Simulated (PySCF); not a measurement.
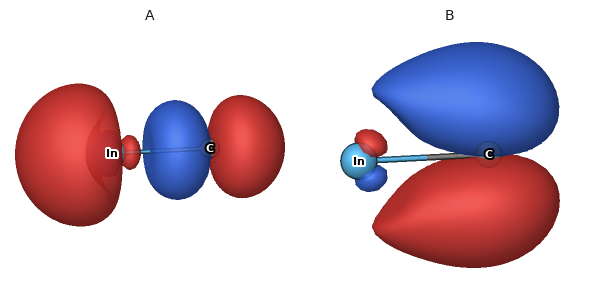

Figure 1: InC (quartet). Two frontier α-spin orbitals, each drawn at the value that holds 80 % of its norm (red and blue are the two phases), in no order; of a degenerate pair one member is drawn.

Core potentials replace the inner electrons of In.

All numbers below come from PySCF 2.14.0, PBE0/cc-pVTZ(-PP), non-relativistic Hamiltonian with scalar-relativistic core potentials where named, at a bond length of 2.210 Å.

Label each orbital by symmetry, say whether it is occupied, and order them by energy.

Orbital B: π, occupied in this spin, −6.46 eV; mainly on C (85 %).
Orbital A: σ, occupied in this spin, −6.10 eV; shared between the atoms (In 50 %, C 50 %).
